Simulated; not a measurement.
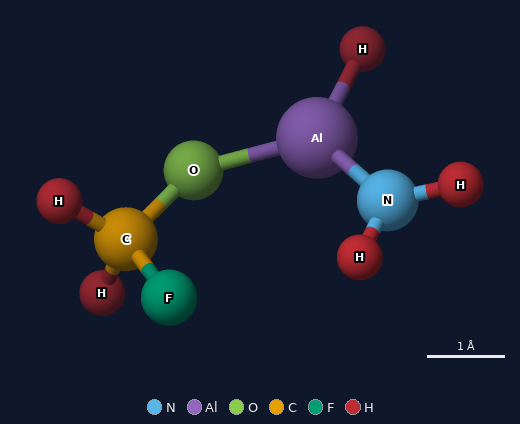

*The input geometry (ball-and-stick view, seen at a tilt). Sticks mark near contacts.*

Bond lengths as drawn: Al–H 1.57 Å, Al–N 1.76 Å, Al–O 1.70 Å, C–F 1.39 Å, C–H 1.10 Å, C–O 1.35 Å and H–N 1.01 Å.

# Run report: CH5AlFNO, single-point calculation

CH5AlFNO, multiplicity 2, SMILES [NH2][AlH][O]CF, set up with UHF, mp2/cc-pVTZ.

The geometry comes from this level: PBE0-D4/def2-TZVP.

## Input
```yaml
crystal:
  periodic: [false, false, false]
  atoms:
    - {symbol: N, position_ang: [-1.037172, -0.967468, -1.294574]}
    - {symbol: Al, position_ang: [-0.882011, -0.801273, 0.447940]}
    - {symbol: O, position_ang: [0.268262, 0.246047, 1.143097]}
    - {symbol: C, position_ang: [1.214441, 1.093474, 0.681950]}
    - {symbol: F, position_ang: [1.249455, 1.095752, -0.710593]}
    - {symbol: H, position_ang: [-1.695475, -1.567707, -1.762505]}
    - {symbol: H, position_ang: [-0.467974, -0.465676, -1.956848]}
    - {symbol: H, position_ang: [-1.783027, -1.598148, 1.457837]}
    - {symbol: H, position_ang: [2.214127, 0.788183, 1.012565]}
    - {symbol: H, position_ang: [1.002574, 2.125817, 0.984132]}
basis:
  gaussian: {orbitals: cc-pVTZ}
magnetization: {spin_polarized: true, initial_magnetization: 1}
hamiltonian: {xc: {name: HF}}
correlation: {method: mp2}
```

Hardware: 4 threads of Intel Xeon, 15 GiB of memory available, shared host.

Launched with:
```bash
dft run in.yaml --threads 4 --pin off --events-out ev --progress --plain --max-ram 10444MiB
```

## Log
```
Error: a molecule whose nuclei and cores have a total charge of 48 cannot have a net charge of 0 together with 1 unpaired electrons
```

## Outcome

```tsv
quantity	value
outcome	refused by the program
```

A setting was made wrong on purpose: the charge and multiplicity don't fit the number of electrons. The program refused the input: “a molecule whose nuclei and cores have a total charge of 48 cannot have a net charge of 0 together with 1 unpaired electrons”

Time and hardware: the run behind this (10 atoms in its input) lasted 0.05 s of wall time on 4 threads of Intel Xeon 6975P-C. The machine was shared with other jobs. The program was a development build.
